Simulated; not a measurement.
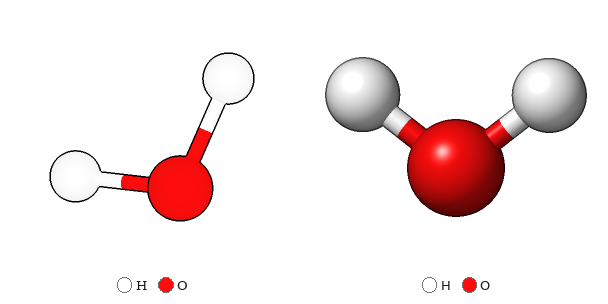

Simulated data, not a measurement (program: the program).

Two views of one molecule.

Question: Count the atoms of each element.

Answer: H2O, 3 atoms: 2 hydrogen and 1 oxygen.

Question: Count the bonded pairs by element.

Answer: 2 O–H. Sticks follow a distance rule.

Question: What is the point group of this geometry?

Answer: C2v.

Time and hardware: the PBE0-D4/def2-TZVP relaxation behind this (3 atoms in its input) took 0.9 s (wall time) on 2 threads of Arm Neoverse V2. The host was shared, so the time is rough. The program was a development build.
